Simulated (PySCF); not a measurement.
# Single-point calculation, with input and output: CH6FGaSi (charge +1)

The run: single-point calculation of CH6FGaSi, charge +1, multiplicity 2. Method and program: HF/def2-TZVP, UHF (PySCF 2.14.0).

The geometry is that of the parent species in another charge or spin state. The geometry comes from this level: PBE0-D4/def2-TZVP.

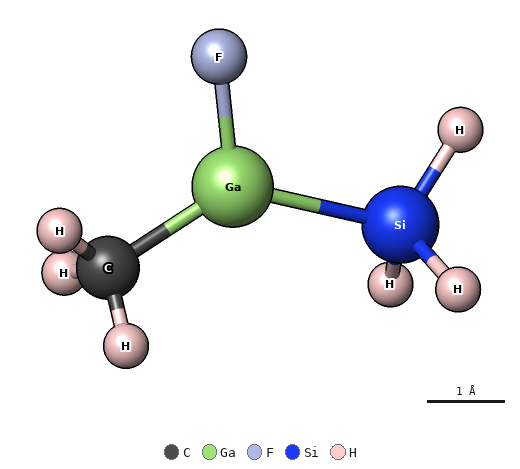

*The structure (ball-and-stick view, seen at a tilt). Sticks mark near contacts.*

## The input (calc.py)
```python
from pyscf import gto, scf

molecule = gto.Mole()
molecule.atom = [
    ('C', (0.862500, 1.811400, -0.103400)),
    ('Ga', (-0.100300, 0.251900, 0.585000)),
    ('F', (-0.643900, 0.461100, 2.258700)),
    ('Si', (-0.706600, -1.886600, -0.345000)),
    ('H', (0.607800, 2.696100, 0.481400)),
    ('H', (0.635100, 1.989900, -1.155800)),
    ('H', (1.939500, 1.641400, -0.019200)),
    ('H', (-1.188800, -2.827400, 0.698200)),
    ('H', (-1.784000, -1.696000, -1.356000)),
    ('H', (0.462000, -2.492900, -1.041000)),
]
molecule.spin = 1
molecule.basis = 'def2-tzvp'
molecule.verbose = 3
molecule.charge = 1
molecule.max_memory = 40
molecule.build()

mf = scf.UHF(molecule)
mf.max_cycle = 60
mf.conv_tol = 1e-08
mf.direct_scf_tol = 1e-10
mf.kernel()

etot = mf.e_tot
print('E(%s) = %.9f' % ('HF', etot))
```

Run on 1 thread of Arm Neoverse V1, 24 GiB of memory available, shared host.

Launch command:
```bash
OMP_NUM_THREADS=1 python calc.py
```

## The program's output
```
WARN: HOMO -0.251085172865658 >= LUMO -0.251085172865658

converged SCF energy = -2352.76429394212  <S^2> = 0.81079576  2S+1 = 2.0598988
E(HF) = -2352.764293942
```

## Results in brief

- outcome: converged
- total energy: −2352.764294 hartree
- basis functions: 183
- ⟨S²⟩: 0.811
- wall time: 74 s
- peak memory: 0.12 GiB

## Remarks

Also noted for this run: dipole of an ion depends on the origin.
